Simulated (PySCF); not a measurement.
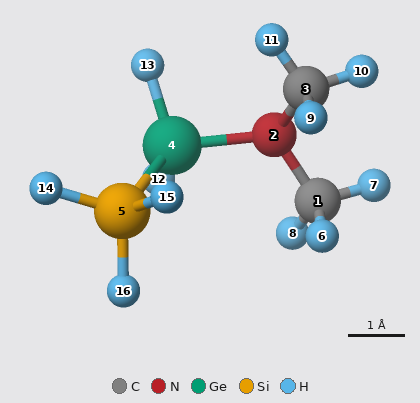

*The input geometry (ball-and-stick view, seen at a tilt; atoms are numbered from 1 in the order of the input). Sticks mark near contacts.*

Bond lengths as drawn: C–H 1.09 to 1.10 Å, C–N 1.44 Å, Ge–H 1.52 Å, Ge–N 1.85 Å, Ge–Si 2.36 Å and H–Si 1.46 to 1.47 Å.

C2H11GeNSi: excited-state calculation

- system: C2H11GeNSi, SMILES C[N](C)[GeH2][SiH3]
- method: TDDFT PBE0/def2-SVPD, vertical, gas phase, core orbitals frozen in the response (PySCF 2.14.0)

The geometry comes from this level: GFN2-xTB. It belongs to a series of runs on one base structure; here: PBE0/def2-SVPD; 6 states; level_shift 0.1.

### Input file
```
{"job": {"kind": "uv", "xc": "PBE0", "basis": "def2-SVPD", "nstates": 6, "ntriplets": 2, "tda": false, "scf": {"level_shift": 0.1}}, "charge": 0, "multiplicity": 1}
C     -1.472642     1.166140    -0.063335
N     -0.939748    -0.086291    -0.548207
C     -1.398395    -1.199675     0.249881
Ge     0.835945    -0.106226    -1.064818
Si     2.415459     0.129951     0.669906
H     -1.177864     1.386284     0.973450
H     -2.565325     1.140250    -0.103492
H     -1.121061     1.974064    -0.704455
H     -1.115514    -1.114290     1.309458
H     -2.488854    -1.264031     0.198191
H     -0.976475    -2.121701    -0.149485
H      0.848819     0.972489    -2.128707
H      0.901826    -1.411323    -1.831898
H      3.689750    -0.495576     0.326190
H      1.910096    -0.506457     1.890323
H      2.646384     1.545337     0.965589
```

The first line tells a small driver script what to run in PySCF; the rest is the geometry in Å.

Machine: 1 CPU thread, shared host.

Run as:
```bash
OMP_NUM_THREADS=1 python <driver script> task.json out
```

### Log
```
final grid: 117464 points
cycle   1  E = -2503.0291429742  dE = -4.616e-01  |g| = 4.512e-01  |ddm| = 4.749e+00
cycle   2  E = -2503.0217375777  dE =  7.405e-03  |g| = 5.172e-01  |ddm| = 1.317e+00
cycle   3  E = -2503.0659528147  dE = -4.422e-02  |g| = 4.612e-02  |ddm| = 5.922e-01
cycle   4  E = -2503.0664271506  dE = -4.743e-04  |g| = 1.767e-02  |ddm| = 1.176e-01
cycle   5  E = -2503.0664906264  dE = -6.348e-05  |g| = 4.816e-03  |ddm| = 3.229e-02
cycle   6  E = -2503.0664966871  dE = -6.061e-06  |g| = 1.133e-03  |ddm| = 1.247e-02
cycle   7  E = -2503.0664970255  dE = -3.384e-07  |g| = 3.429e-04  |ddm| = 3.297e-03
cycle   8  E = -2503.0664970703  dE = -4.484e-08  |g| = 8.723e-05  |ddm| = 1.321e-03
cycle   9  E = -2503.0664970756  dE = -5.254e-09  |g| = 3.116e-05  |ddm| = 4.198e-04
cycle  10  E = -2503.0664970764  dE = -8.235e-10  |g| = 1.095e-05  |ddm| = 1.630e-04
level shift removed, Fock matrix diagonalised once more
converged SCF energy = -2503.0664970764

Static polarisability (au): isotropic 96.059, principal 87.020 90.490 110.667

Singlet excitations
state   eV       nm        f      main configurations
  1   4.6843    264.7   0.02227   H->L 0.98
  2   5.2303    237.0   0.00289   H->L+1 0.98
  3   5.4873    225.9   0.06359   H->L+2 0.81, H->L+3 0.17
  4   5.6340    220.1   0.05842   H->L+3 0.81, H->L+2 0.17
  5   6.3906    194.0   0.00213   H->L+4 0.91
  6   6.4322    192.8   0.01119   H->L+5 0.88

Triplet excitations (Tamm-Dancoff, eV): 4.3015 5.0341
```

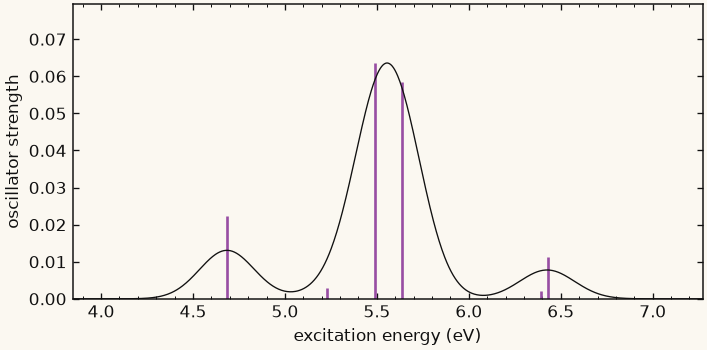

*Computed excitations as sticks (degenerate states added up, dark ones marked on the axis), with a Gaussian envelope of 0.35 eV full width at half maximum, scaled to the tallest.*

Of the 6 states the lowest lies at 4.68 eV (f = 0.022); the strongest line is at 5.49 eV, or 226 nm (f = 0.064).

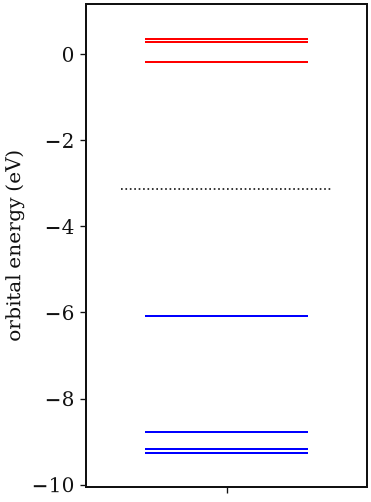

*Orbital energies near the frontier; the dotted line parts filled from empty levels, and levels within 0.02 eV of each other stand side by side.*

Highest filled −6.08 eV, lowest empty −0.17 eV, 5.91 eV apart.

### Summary

| quantity | value |
| --- | --- |
| outcome | converged |
| total energy | −2503.066497 hartree |
| HOMO | −6.08 eV |
| LUMO | −0.17 eV |
| dipole moment | 0.70 D |
| mean polarisability | 96.06 a.u. |
| lowest singlet excitation | 4.68 eV |
| wall time | 54 s |
| peak memory | 0.87 GiB |

### Remarks

Settings chosen away from the usual ones: PBE0/def2-SVPD; 6 states; level_shift 0.1. Spin–orbit coupling is left out, which matters for the heavy atoms.

Hardware: one thread of Arm Neoverse N1. The machine was shared with other jobs.
